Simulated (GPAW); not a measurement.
## Ballistic transport through O2 in line between two Nb chains, cheap and dear: double-zeta polarised basis

GPAW 26.7.0; GPAW LCAO, PAW setups; Landauer transmission from Green's functions with principal layers (ASE), zero bias.

The script solves lead and junction separately, takes H and S in the orbital basis, and joins semi-infinite leads through their self-energies; the dzp basis is the working standard.

Contents of run.py:

```python
import json
import numpy as np
from ase import Atoms
from ase.transport.calculators import TransportCalculator
from gpaw import GPAW, FermiDirac
from gpaw.lcao.tools import get_lcao_hamiltonian
from scipy.linalg import eigh

# The junction with lead layers at both ends, along the third cell vector
device = Atoms(
    ['Nb', 'Nb', 'Nb', 'Nb', 'Nb', 'Nb', 'Nb', 'O', 'O', 'Nb', 'Nb', 'Nb', 'Nb', 'Nb', 'Nb', 'Nb'],
    positions=[
        [4.50000, 4.50000, 1.17500],
        [4.50000, 4.50000, 3.52500],
        [4.50000, 4.50000, 5.87500],
        [4.50000, 4.50000, 8.22500],
        [4.50000, 4.50000, 10.57500],
        [4.50000, 4.50000, 12.92500],
        [4.50000, 4.50000, 15.27500],
        [4.50000, 4.50000, 16.89440],
        [4.50000, 4.50000, 18.19440],
        [4.50000, 4.50000, 19.81380],
        [4.50000, 4.50000, 22.16380],
        [4.50000, 4.50000, 24.51380],
        [4.50000, 4.50000, 26.86380],
        [4.50000, 4.50000, 29.21380],
        [4.50000, 4.50000, 31.56380],
        [4.50000, 4.50000, 33.91380]],
    cell=[[9.0, 0.0, 0.0], [0.0, 9.0, 0.0], [0.0, 0.0, 35.0888]],
    pbc=True)

# One principal layer of the lead: the first 5 atoms of the device
lead = Atoms(
    ['Nb', 'Nb', 'Nb', 'Nb', 'Nb'],
    positions=[
        [4.50000, 4.50000, 1.17500],
        [4.50000, 4.50000, 3.52500],
        [4.50000, 4.50000, 5.87500],
        [4.50000, 4.50000, 8.22500],
        [4.50000, 4.50000, 10.57500]],
    cell=[[9.0, 0.0, 0.0], [0.0, 9.0, 0.0], [0.0, 0.0, 11.75]],
    pbc=True)

settings = dict(mode='lcao', basis='dzp', xc='PBE', h=0.18,
                occupations=FermiDirac(0.1), maxiter=250,
                mixer=dict(beta=0.1, nmaxold=8, weight=100.0),
                convergence=dict(density=0.0001))
energies = np.arange(-3, 3 + 1e-9, 0.075)
eta = 0.0001
n1, n2 = 1, 1
# k and -k transmit alike, so half of the mesh across the current serves
mesh = [(i, j) for i in range(n1) for j in range(n2) if (i, j) <= (-i % n1, -j % n2)]
weights = np.array([1 if (i, j) == (-i % n1, -j % n2) else 2 for i, j in mesh]) / (n1 * n2)

# [... helper functions left out ...]
fermi_lead = ground_state(lead, (1, 1, 10), 'lead.txt')
fermi_device = ground_state(device, (1, 1, 2), 'device.txt')
# [... loop over the mesh left out, but for ...]
        # Shift the lead onto the potential of the device's first layer
        shift = ((H[:, 0, 0] - H0[:, 0, 0]) / S0[0, 0]).real.mean()
# [...]
kT = 8.617333e-5 * 300
bias = [0.1, 0.2, 0.5, 1.0, 1.5, 2.0]
# [... integrals and printing left out ...]
```

Command:

```bash
$ OMP_NUM_THREADS=1 OPENBLAS_NUM_THREADS=1 python run.py
```

**Question.** What does this run give for the conductance; and current through one cell, from the zero-bias transmission against bias?

Each channel passes at most one electron wave, so a value between whole numbers means that at least one channel is partly reflected. Current over bias at the lowest bias computed gives the conductance there: 109 μS, or 1.40 G₀ with G₀ = 2e²/h = 77.5 μS.

Numbers from this step:

| Item | Value |
| --- | --- |
| conductance | 1.404 G₀ |
| largest coupling past the next principal layer | 3.09e-7 eV |
| largest misfit of the first principal layer | 0.06199 eV |
| shift that aligns the lead | 0.02216 eV |
| basis functions of the junction | 432 |
| basis functions of a principal layer | 145 |
| transmission at the Fermi level (one spin) | 1.406 |

One spin. Transmission, zone mean against energy, zero at the Fermi level:

```
energy (eV)  transmission, zone mean
     -3.000                   0.0130
     -2.475                    0.114
     -2.025                    0.342
     -1.500                    0.704
     -0.975                     1.33
     -0.525                     1.31
      0.000                     1.41
      0.075                     1.41
      0.525                     1.32
      0.975                     1.25
      1.500                     1.12
      2.025                    0.703
      2.475                    0.700
      3.000                    0.690
```

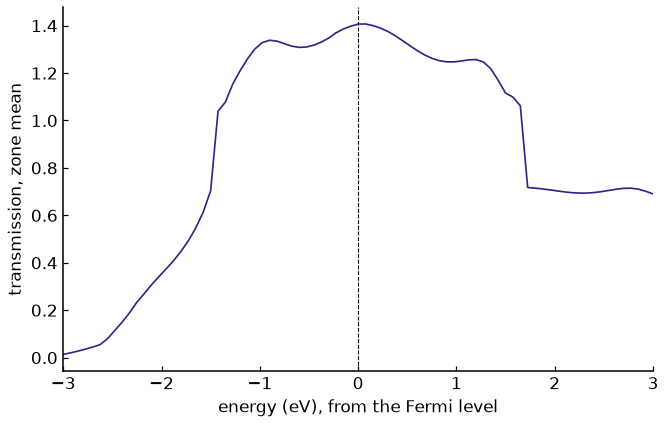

Transmission, zone mean against energy.

Not self-consistent under bias; the bias window is split evenly. Current through one cell, from the zero-bias transmission against bias:

```
bias (V)  current through one cell, from the zero-bias transmission (μA)
   0.100                                                            10.9
   0.200                                                            21.7
   0.500                                                            54.0
   1.000                                                             106
   1.500                                                             157
   2.000                                                             207
```

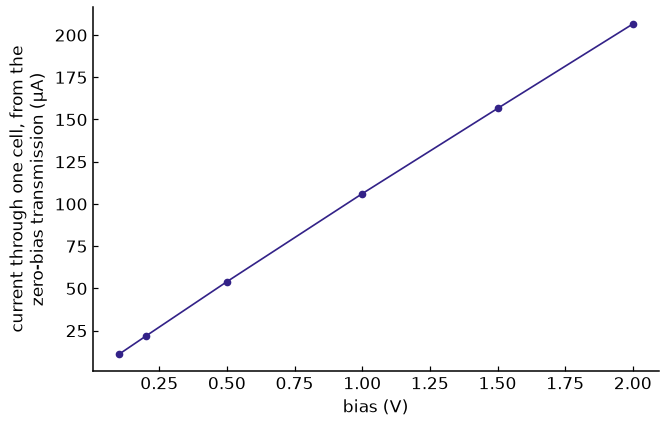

Current through one cell, from the zero-bias transmission against bias.

Transmission of the three most open eigenchannels against energy, zero at the Fermi level:

```
energy (eV)  channel 1  channel 2  channel 3
    -3.0000     0.0130     5.5e-7          0
    -2.7750     0.0354     5.7e-7          0
    -2.4750     0.0755     0.0194     0.0194
    -2.2500      0.113     0.0603     0.0603
    -2.0250      0.147     0.0978     0.0978
    -1.7250      0.214      0.140      0.140
    -1.5000      0.328      0.188      0.188
    -1.2750      0.662      0.242      0.242
    -0.9750      0.759      0.277      0.277
    -0.7500      0.748      0.279      0.279
    -0.5250      0.724      0.284      0.284
    -0.2250      0.710      0.316      0.316
     0.0000      0.681      0.345      0.345
     0.2250      0.658      0.353      0.353
     0.5250      0.664      0.315      0.315
     0.7500      0.680      0.279      0.279
     0.9750      0.690      0.266      0.266
     1.2750      0.691      0.264      0.264
     1.5000      0.691      0.198      0.198
     1.7250      0.687     0.0294     1.7e-4
     2.0250      0.671     0.0319     1.5e-6
     2.2500      0.662     0.0319     1.6e-6
     2.4750      0.671     0.0292     1.7e-6
     2.7750      0.693     0.0214     2.0e-6
     3.0000      0.683    0.00691     2.6e-6
```

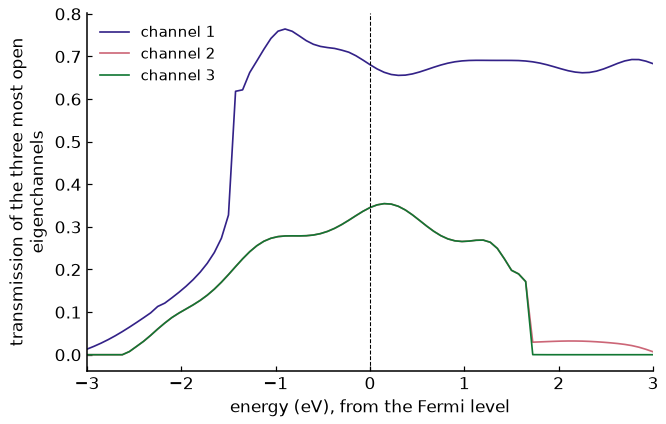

Transmission of the three most open eigenchannels, plotted against energy.

The run (GPAW, transmission, PBE, LCAO, Nb7O, 16 atoms, k-mesh 1×1×2, basis dzp, transverse mesh 1×1) took 5.1 min on 1 thread of Arm Neoverse V2, shared host.

[Logs are printed without paths, hosts, clocks, repeated set-up lines and the standing remarks that a program may print on its own settings, such as how far it seeks lower states.]

[Hosts, paths, dates, database ids (printed as entryN), source tags and the programs' standing remarks are cut or masked in the printed files.]
